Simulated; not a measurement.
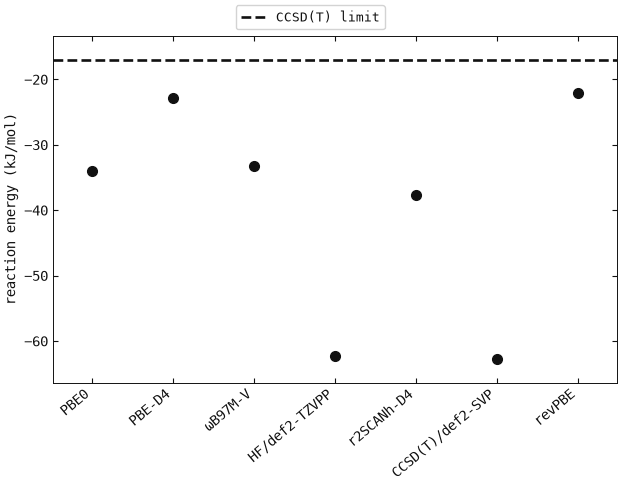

Electronic reaction energy of CH₃F₂In (F[CH](F)[InH2]) + HF (F) → CHF₃ (FC(F)F) + InH₃ ([InH3]) (SMILES in brackets) at several levels (functionals in def2-TZVPP unless a basis is named), isolated molecules at PBE0-D4 triple-zeta geometries, minima by their frequencies, no zero-point or thermal terms. The line is frozen-core CCSD(T) at the basis limit (MP2 extrapolated from triple and quadruple zeta, plus CCSD(T) less MP2 in a smaller set). No dispersion term is added to PBE0 and revPBE. The distance of CCSD(T)/def2-SVP to the limit includes basis error. Core potentials past Kr. The limit lies 12.1 kJ/mol from CCSD(T)/def2-TZVPP, so the line itself is uncertain by a part of that.

> What range do the values span, the line included?

From −62.7 kJ/mol (CCSD(T)/def2-SVP) to −17.0 kJ/mol (CCSD(T) limit).

> Which level comes closest to the line (CCSD(T) limit), and which misses most?

Closest revPBE (−22.1 kJ/mol), against −17.0 kJ/mol; farthest CCSD(T)/def2-SVP (−62.7 kJ/mol).

Caveats: outer-core shells are correlated without core-valence functions, which makes the correlated values less sure; spin-orbit coupling is left out, and with In it can shift these values.
